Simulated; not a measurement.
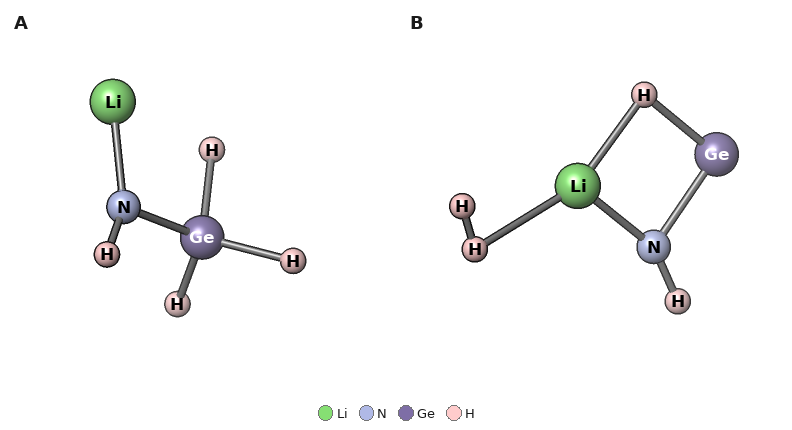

2 stationary structures of one formula. Geometries: PBE0-D4/def2-TZVP. Electronic energies: PBE-D4/def2-TZVPP, without zero-point energy. No frequency run is at hand to confirm each as a minimum. Each is one conformer, not always the lowest.

Rank them by energy, lowest first.

A is lowest (Cs); B lies 0.158 eV above it.

Of two timed runs behind this (PBE-D4/def2-TZVPP; inputs of 7 atoms), the shorter took 1.7 s of wall time and the longer 1.9 s, on 2 threads of Arm Neoverse V1. The hosts were shared, so the times are rough. The program was a development build.
